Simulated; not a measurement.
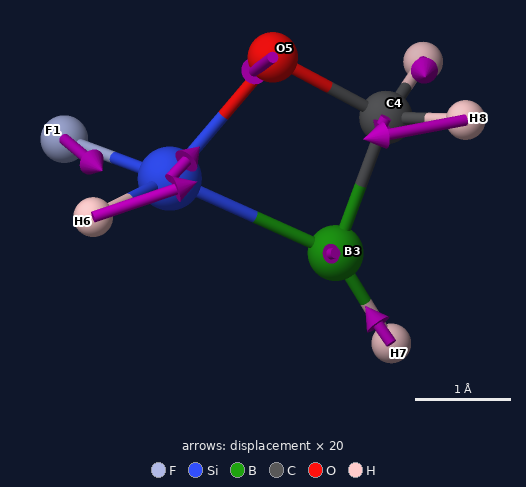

This is a relaxation of CH4BFOSi. The starting structure is drawn; purple arrows show the displacements, 20 times their true length. The two geometries are superimposed by the best rigid fit.

A ball-and-stick model, seen at a tilt.

The start comes from PBE-D4/def2-SVP.

The calculation used RKS PBE0-D4/def2-TZVP. (force threshold 0.005 eV/Å; at most 150 steps)

Question: Describe the change and its energy.

Answer: The energy falls by 1.90 kcal/mol in 8 geometry steps. The largest force component goes from 1.1 to 0.0046 eV/Å. The largest moves after the best rigid fit, 0.059 Å, are those of H atoms. By element the largest moves are H 0.059 Å, O 0.046 Å, F 0.043 Å, Si 0.027 Å, B 0.011 Å, C 0.011 Å. Some distances before and after: F–Si 1.642 → 1.598 Å, O–Si 1.706 → 1.662 Å, B–H 1.211 → 1.189 Å, C–H 1.120 → 1.100 Å.

The PBE0-D4/def2-TZVP relaxation behind this (9 atoms in its input) needed 25 s of wall time on 2 threads of Intel Xeon 6975P-C. The host was shared, so the time is rough. The program was a development build.
